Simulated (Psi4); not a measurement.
# C2H4Cl (SMILES [CH2]CCl) at UHF/STO-3G

What is the vertical electron affinity of C2H4Cl at UHF/STO-3G? 

The results are computed with Psi4 1.11.

## (1) The system as given

C2H4Cl has 7 atoms, charge 0, and is taken as a doublet. As SMILES, `[CH2]CCl`. Geometry: relaxed at GFN2-xTB. This is one conformer, not always the lowest.

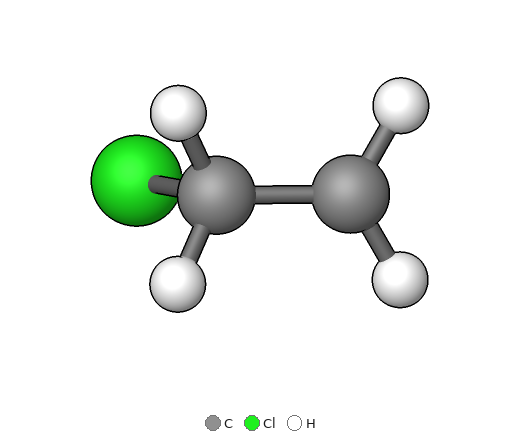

Viewed from a chosen angle; carbon grey, chlorine green, hydrogen white.

## (2) Energy and forces at UHF/STO-3G

Contents of c2h4cl.inp:

```
memory 1600 MB

molecule geom {
  0 2
  C     -1.26114652     0.65169095    -0.91519436
  C      0.98517092     0.08828800     0.45958139
  Cl     0.71063151    -3.27308124     1.75281547
  H     -1.45849062     0.06542232    -2.84823301
  H     -2.91938120     1.31617535     0.04858486
  H      1.25105539     1.18105993     2.17537713
  H      2.69216053    -0.02953642    -0.67295037
  units au
  symmetry c1
}

set globals {
  basis         STO-3G
  reference     uhf
  puream        true
  e_convergence 1e-09
  d_convergence 1e-08
  scf_type      pk
  maxiter       200
}

e_tot, wfn = gradient('hf', return_wfn=True)
oeprop(wfn, 'LOWDIN_CHARGES', 'WIBERG_LOWDIN_INDICES', 'MULLIKEN_CHARGES', title='HF')
```

Started as:

```bash
$ psi4 -i c2h4cl.inp -o c2h4cl.out -n 1
```

c2h4cl.out:

```text
[...]
  Running in c1 symmetry.
[...]
  Nuclear repulsion =   93.595827944789178
[...]
  Multiplicity = 2
[...]
  Nalpha       = 17
  Nbeta        = 16
[...]
    Number of basis functions: 23
[...]
   @UHF iter   1:  -531.59398333261834   -2.01369e+00   9.80101e-03 ADIIS/DIIS
[...]
   @UHF iter  14:  -531.65668228046081   -7.95808e-13   8.57158e-09 DIIS
[...]
   @S^2 Observed:                7.848229152E-01
[...]
  @UHF Final Energy:  -531.65668228046081
   => Energetics <=
    Nuclear Repulsion Energy =             93.5958279447891783
    One-Electron Energy =                -919.7336572883808685
    Two-Electron Energy =                 294.4811470631308339
    Total Energy =                       -531.6566822804608137
  UHF NO Occupations:
  HONO-2 :   15  A 1.9966553
  HONO-1 :   16  A 1.9885148
[...]
 Multipole Moments:
 ------------------------------------------------------------------------------------
     Multipole            Electronic (a.u.)      Nuclear  (a.u.)        Total (a.u.)
 ------------------------------------------------------------------------------------
 L = 1.  Multiply by 2.5417464519 to convert [e a0] to [Debye]
 Dipole X            :          1.0610089           -1.0622350           -0.0012260
 Dipole Y            :         -4.3268316            5.2950190            0.9681874
 Dipole Z            :          2.3778719           -2.7906526           -0.4127807
 Magnitude           :                                                    1.0525096
[...]
  -Total Gradient:
     Atom            X                  Y                   Z
    ------   -----------------  -----------------  -----------------
       1        0.041381304661    -0.018629791574     0.028852169846
       2       -0.038999899302     0.047400866730    -0.039995889329
       3       -0.002241827038    -0.016385705925     0.005932991782
       4        0.000661210007     0.002394962270     0.006322178835
       5        0.005469828099    -0.001707128313    -0.003423468613
       6       -0.003040857943    -0.006775723195     0.000838670027
       7       -0.003229758485    -0.006297480000     0.001473347453
[...]
  Mulliken Charges: (a.u.)
   Center  Symbol    Alpha    Beta     Spin     Total
       1     C     3.62919  2.45857  1.17062 -0.08776
       2     C     2.89379  3.16239 -0.26860 -0.05619
       3    CL     8.72342  8.50000  0.22343 -0.22342
       4     H     0.41841  0.50462 -0.08621  0.07698
       5     H     0.41840  0.50463 -0.08623  0.07698
       6     H     0.45831  0.43498  0.02333  0.10670
       7     H     0.45848  0.43481  0.02366  0.10671
   Total alpha = 17.00000, Total beta = 16.00000, Total charge = -0.00000
  Lowdin Charges: (a.u.)
[...]
```

It took 1.6 s on 1 thread of Intel Xeon 6975P-C (Granite Rapids), shared host; peak memory 0.19 GiB.

## (3) The singlet anion at the same level

Contents of c2h4cl.in:

```
memory 1600 mb

molecule {
  -1 1
  C
  C 1 1.425185
  Cl 2 1.911394 1 108.30324
  H 1 1.07402 2 120.45386 3 -83.37832
  H 1 1.074132 4 117.86231 2 -167.61346
  H 2 1.085626 1 115.06143 4 163.39756
  H 2 1.085823 6 112.60547 1 134.5779
  symmetry c1
}

set puream true
set e_convergence 1e-09
set d_convergence 1e-08
set scf_type pk

e_tot, wfn = gradient("hf/STO-3G", return_wfn=True)
oeprop(wfn, "DIPOLE", "MULLIKEN_CHARGES", "QUADRUPOLE")
print_variables()
```

Started as:

```bash
$ psi4 c2h4cl.in c2h4cl.out -n 1
```

c2h4cl.out:

```text
[...]
  Running in c1 symmetry.
[...]
  Nuclear repulsion =   93.595831894462080
[...]
  Multiplicity = 1
[...]
  Nalpha       = 17
  Nbeta        = 17
[...]
    Number of basis functions: 23
[...]
   @RHF iter   1:  -531.44872735894774   -1.86843e+00   9.65799e-03 DIIS/ADIIS
[...]
   @RHF iter  10:  -531.48344248305762   -1.59162e-12   5.90730e-09 DIIS
[...]
  @RHF Final Energy:  -531.48344248305762
   => Energetics <=
    Nuclear Repulsion Energy =             93.5958318944620800
    One-Electron Energy =                -930.4656504061825899
    Two-Electron Energy =                 305.3863760286628803
    Total Energy =                       -531.4834424830576154
[...]
  -Total Gradient:
     Atom            X                  Y                   Z
    ------   -----------------  -----------------  -----------------
       1       -0.000000225237    -0.047247856567    -0.023194013023
       2        0.000101074639    -0.037027904504     0.104724902080
       3       -0.000073706105     0.073337296781    -0.056397765969
       4        0.003821774065     0.004081087315    -0.003293254176
       5       -0.003857630975     0.004362440444    -0.003422247277
       6        0.001409728420     0.001043667755    -0.009155632634
       7       -0.001401014808     0.001451268788    -0.009261989000
[...]
 Multipole Moments:
 ------------------------------------------------------------------------------------
     Multipole            Electronic (a.u.)      Nuclear  (a.u.)        Total (a.u.)
 ------------------------------------------------------------------------------------
 L = 1.  Multiply by 2.5417464519 to convert [e a0] to [Debye]
 Dipole X            :          0.0006869           -0.0013357           -0.0006488
 Dipole Y            :         -5.0783706            5.0268637           -0.0515069
 Dipole Z            :          4.4189362           -3.4181784            1.0007579
 Magnitude           :                                                    1.0020827
 L = 2.  Multiply by 1.3450342976 to convert [e a0^2] to [Debye ang]
 Quadrupole XX       :        -30.8976278           11.8725791          -19.0250487
 Quadrupole XY       :          0.0249358           -0.0284420           -0.0035063
[...]
  Mulliken Charges: (a.u.)
   Center  Symbol    Alpha    Beta     Spin     Total
       1     C     3.17787  3.17787  0.00000 -0.35574
       2     C     3.01179  3.01179  0.00000 -0.02359
       3    CL     8.76589  8.76589  0.00000 -0.53178
       4     H     0.53209  0.53209  0.00000 -0.06419
       5     H     0.53214  0.53214  0.00000 -0.06427
       6     H     0.49006  0.49006  0.00000  0.01988
       7     H     0.49016  0.49016  0.00000  0.01969
   Total alpha = 17.00000, Total beta = 17.00000, Total charge = -1.00000
  Variable Map:
[...]
```

Wall time 2.2 s (1 thread of Intel Xeon 6975P-C (Granite Rapids), shared host); peak memory 0.19 GiB.

## (4) Outcome

At UHF/STO-3G:

| quantity | value |
| --- | --- |
| doublet C2H4Cl: total energy | -531.65668 Eh |
| doublet C2H4Cl: dipole moment | 2.68 D |
| doublet C2H4Cl: HOMO energy (highest over α and β) | -9.17 eV |
| doublet C2H4Cl: LUMO energy (lowest over α and β) | 5.68 eV |
| doublet C2H4Cl: ⟨S²⟩ | 0.785 |
| doublet C2H4Cl: largest force on an atom | 3.767 eV/Å |
| singlet anion: total energy | -531.48344 Eh |
| singlet anion: HOMO energy | 3.10 eV |
| singlet anion: LUMO energy | 17.35 eV |
| singlet anion: HOMO–LUMO gap (to an unbound level, set by the basis) | 14.25 eV |
| singlet anion: largest force on an atom | 5.712 eV/Å |
| vertical electron affinity (to the singlet anion) | -4.714 eV |

In words: The anion lies 4.71 eV (109 kcal/mol) above the neutral: the electron isn't bound at this level, and such a value depends on the basis. Without diffuse functions anions come out too high. Hartree–Fock misses the correlation that binds many anions. The largest force (doublet C2H4Cl) is 3.77 eV/Å: the shape isn't a stationary point for this species at this level. In a minimal basis such a difference can be off by several eV, whatever the method. Mulliken charges (singlet anion) run from -0.53 on Cl3 to +0.02 on H6; they depend strongly on the basis. The HOMO (singlet anion) lies at positive energy, 3.10 eV: the electron is unbound at this level or held by a compact basis; values depend on the basis.
